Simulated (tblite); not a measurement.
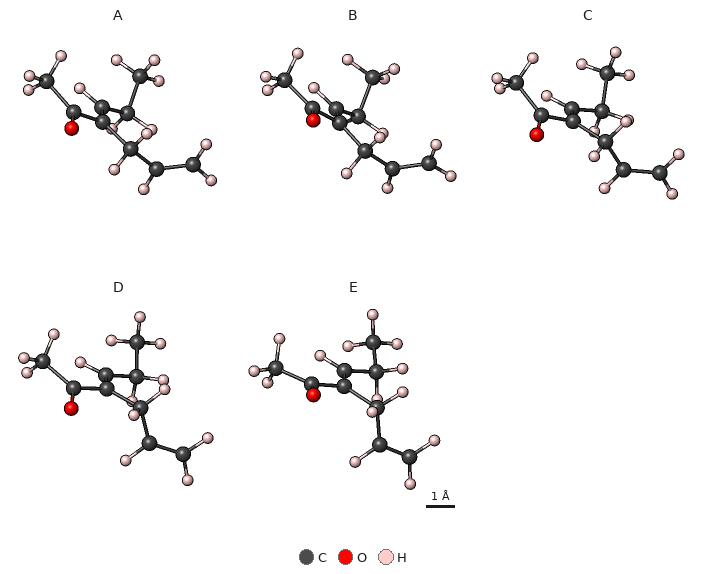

5 geometries from one relaxation of C9H14O, in shuffled order. A ball-and-stick model, seen from a free direction.

Level of theory: GFN2-xTB geometry optimisation, gas phase (tblite 0.8.0). 

> Put them in the order of the run, from the start to the converged end.

B, A, C, D, E. They are steps 0, 66, 96, 135, 199, at +0.865 eV, +0.133 eV, +0.072 eV, +0.028 eV relative to the last. An H atom moves most after the best rigid fit: 1.99 Å. Largest moves by element: H 1.99 Å, C 1.19 Å, O 0.12 Å. Among the contacts that change: C–C 1.432 → 1.498 Å, C–H 1.139 → 1.092 Å, C–C 1.462 → 1.509 Å, C–H 1.119 → 1.081 Å. Bond angles that change, for instance: C–C–H 127.1° → 114.8°, C–C–C 122.0° → 110.4°, C–C–C 103.4° → 112.4°. Groups turn about C–C by about 75°, C–C by about 40°. Over 199 geometry steps the energy falls by 0.865 eV.
